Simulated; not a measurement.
# Relaxation around Na on the B site in BN

Na on the B site in BN, a crystal with space group P6₃mc: charge state −2, in a supercell of 128 atoms. The atoms were relaxed with r²SCAN.

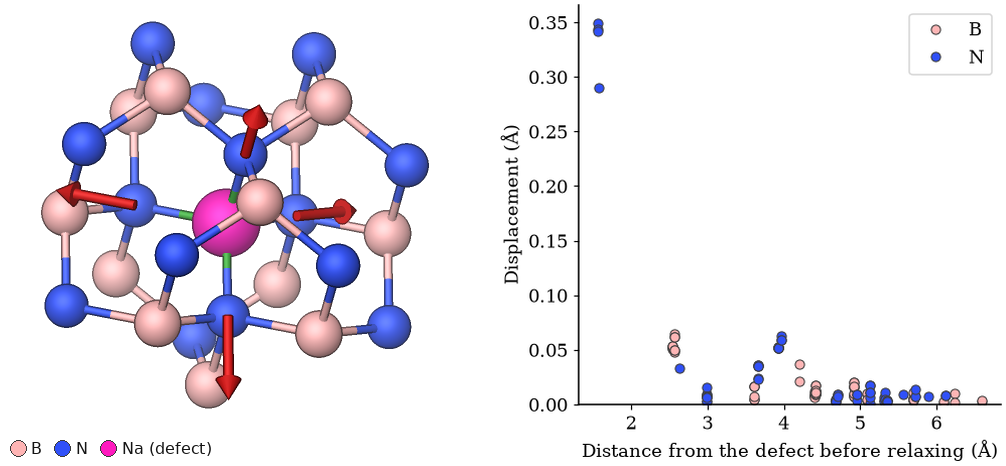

Left: the surroundings of the defect before relaxing, with arrows 4 times as long as the displacements. Right: how far each other atom moves.

The nearest neighbours of the Na atom are four N. Their distance from it grows from 1.56 to 1.90 Å on average. The largest displacement of another atom is 0.35 Å; beyond 4.9 Å, half the shortest distance between a defect and its periodic image, no atom moves by more than 0.02 Å.

Run time: 3.9 min on 4 threads of Arm Neoverse V1, shared host (relaxation of atoms, r2SCAN, NaB63N64, 128 atoms, charge -2, k-mesh 1×1×1, cutoff 500 eV).
